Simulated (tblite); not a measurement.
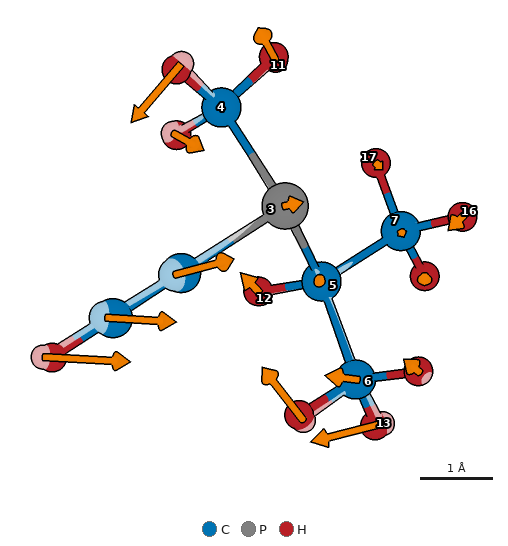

A relaxation of C6H11P. The starting structure is drawn faded, the final one solid; orange arrows show the displacements, magnified 10 times. The two geometries are superimposed by the best rigid fit.

A ball-and-stick model, seen at a tilt.

Method: GFN2-xTB geometry optimisation, gas phase (tblite 0.8.0). 

Question: Describe the change and its energy.

Answer: The largest move after the best rigid fit is that of an H atom, 0.14 Å. Largest moves by element: H 0.14 Å, C 0.12 Å, P 0.03 Å. Near-neighbour distances that change, for instance: C–P 1.844 → 1.770 Å, C–H 1.074 → 1.051 Å, C–H 1.107 → 1.089 Å, C–P 1.843 → 1.858 Å. Among the angles between lasting bonds that change: C–C–P 178.5° → 174.5°, C–P–C 99.4° → 96.3°, P–C–C 111.4° → 108.9°. Over 61 geometry steps the energy falls by 2.90 kcal/mol. Cost: 0.39 s on 1 thread of Arm Neoverse V1, with other jobs on the host.
